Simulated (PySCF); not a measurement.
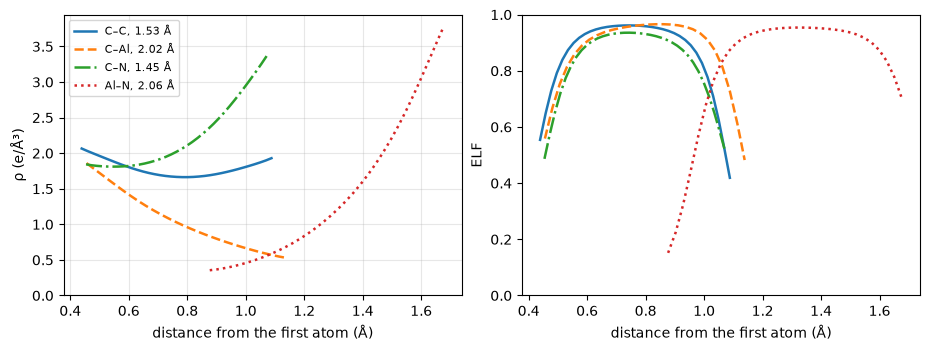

Figure. C5H14AlN (SMILES C[N+]1(C)CC[CH2][AlH2-]1). Electron density and ELF along straight lines between neighbouring atoms. The curves leave out the atomic cores.

Geometry: GFN2-xTB.

All numbers below come from PBE0/def2-SVPD, SCF density, gas phase (PySCF).

The calculation's input:

```
{"job": {"kind": "uv", "xc": "PBE0", "basis": "def2-SVPD", "nstates": 6, "ntriplets": 2}, "charge": 0, "multiplicity": 1}
C      1.195391    -0.536162    -1.101844
N      0.686339     0.118662     0.091600
C      1.783379     0.602686     0.911595
C     -0.177898    -0.770678     0.867934
C     -1.447744    -1.109036     0.090331
C     -2.103235     0.196405    -0.402673
Al    -0.633185     1.583322    -0.517260
H      1.938176     0.106482    -1.571741
H      1.648336    -1.505890    -0.870916
H      0.378577    -0.669378    -1.811177
H      1.379386     1.116669     1.782686
H      2.367230     1.320900     0.336965
H      2.435528    -0.213008     1.242683
H      0.367123    -1.677366     1.168234
H     -0.468572    -0.220344     1.767882
H     -2.111647    -1.680424     0.746105
H     -1.201515    -1.756546    -0.753276
H     -2.786244     0.546713     0.391133
H     -2.766617    -0.038137    -1.243863
H      0.046889     2.053185    -1.839332
H     -0.538618     2.548888     0.714461
```

Run with:

```sh
OMP_NUM_THREADS=1 python probes_run.py task.json out
```

Q: Compare the contacts.

A: C–C (1.53 Å): ρ is about 1.7 e/Å³ halfway; the ELF peaks at about 0.95 between the atoms: localised, covalent bonding.
C–Al (2.02 Å): ρ is about 0.65 e/Å³ halfway; the ELF peaks at about 0.95 between the atoms, as expected for a polar covalent bond.
C–N (1.45 Å): ρ is about 1.9 e/Å³ halfway; the ELF peaks at about 0.95 between the atoms, as expected for a shared electron pair.
Al–N (2.06 Å): ρ at the midpoint is about 0.5 e/Å³; the ELF peaks at about 0.95 in the valence shell of N, 0.7 Å from its nucleus, and is about 0.75 at the midpoint.

Run time: the TDDFT PBE0/def2-SVPD run behind this (21 atoms in its input) took 48 s (wall time) on one thread of Arm Neoverse V2, with a peak memory of 1 GiB. The host was shared with other jobs.
